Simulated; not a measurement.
**CHGeO2 (charge +1): density, localisation and related maps**

Input

```
crystal:
  periodic: [false, false, false]
  atoms:
    - {symbol: C, position_ang: [-2.146406, 1.885204, 0.394721]}
    - {symbol: Ge, position_ang: [0.805710, 1.033366, 1.068099]}
    - {symbol: O, position_ang: [-2.192074, 2.315278, -0.700296]}
    - {symbol: O, position_ang: [-0.866562, 1.413770, 0.952647]}
    - {symbol: H, position_ang: [-2.928800, 1.743329, 1.172499]}
basis:
  gaussian:
    orbitals: def2-TZVPD
total_charge: 1
hamiltonian:
  xc: {name: PBE0}
output:
  forces: true
  orbitals: {seedname: orbitals}
```

Command:

```sh
dft run input.yaml --threads 1 --pin off --max-ram 2610MiB --events-out events.jsonl --progress --plain --runs-dir runs
```

Geometry: PBE-D3(BJ)/def2-SVP.

Theory: isolated molecule in a Gaussian basis; Kohn-Sham density functional theory, functional PBE0.

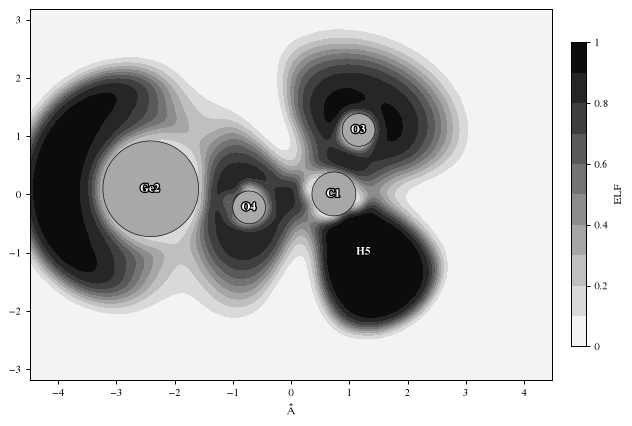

Figure 1. Electron localisation function on the molecular plane. Grey discs cover the atomic cores.

### What does the map show?

The section cuts through C, Ge, O and H sites. C–O (1.18 Å): the ELF peaks at about 0.85 between the atoms; a multiple bond. Ge–O (1.72 Å): the ELF peaks at about 0.80 in the valence shell of O, 0.6 Å from its nucleus, and is about 0.25 at the midpoint. C–H (1.11 Å): the ELF climbs to about 1 towards the hydrogen, as it does in any bond to H: a covalent bond by its length. The ELF also peaks beside O4 and O3, away from the bonds: lone-pair regions.

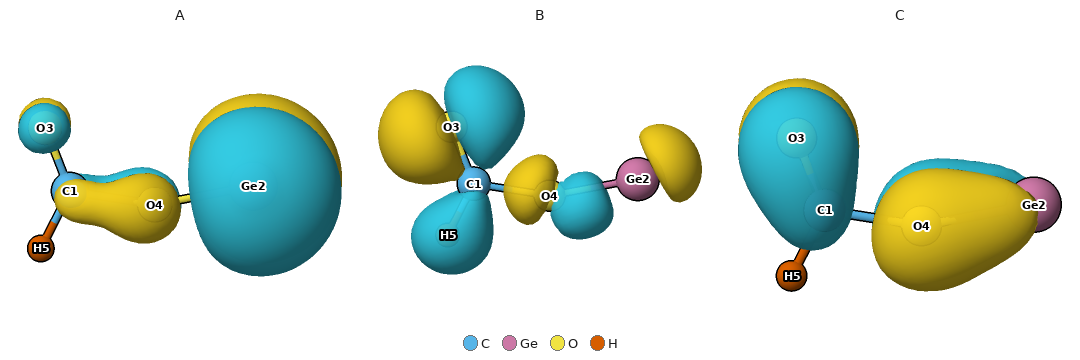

Figure 2. Three frontier orbitals at ±0.1 Å⁻³ᐟ² (yellow and cyan are the two phases), in no order.

### Order the three orbitals by energy and name them.

C is the HOMO−1 (−15.77 eV). By Hirshfeld shares it lies mainly on O3 (about 40 %), O4 (about 35 %), C1 (about 15 %) and Ge2 (about 10 %); it changes sign across the molecular plane (π type); π-bonding across C1–O3; π-antibonding (a node) across C1–O4. B is the HOMO (−14.10 eV). It lies mainly on O3 (about 60 %), C1 (about 10 %), O4 (about 10 %) and H5 (about 5 %); it is symmetric in the molecular plane (an in-plane orbital: σ, lone-pair or in-plane π type). A is the LUMO (−8.93 eV). Its weight (Hirshfeld) is mainly on Ge2 (about 85 %) and O4 (about 10 %); it changes sign across the molecular plane (π type).

### What is the HOMO–LUMO gap?

5.17 eV between the orbital energies.

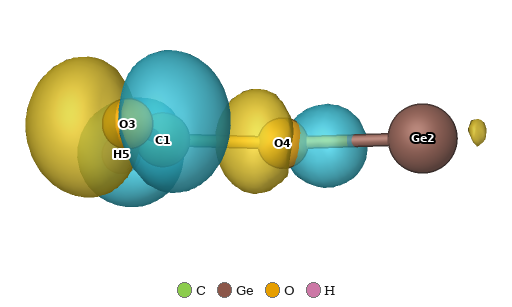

Figure 3. One frontier orbital at ±0.15 Å⁻³ᐟ² (yellow and cyan are the two phases), seen from one side.

### Which orbital is it: HOMO or LUMO?

The HOMO, at −14.10 eV. It lies mainly on O3 (about 60 %), C1 (about 10 %), O4 (about 10 %) and H5 (about 5 %); it is symmetric in the molecular plane (an in-plane orbital: σ, lone-pair or in-plane π type).

The run behind this (5 atoms in its input) needed 6.9 s of wall time on one thread of Arm Neoverse V2. The host was shared, so the time is rough. The program was a development build.
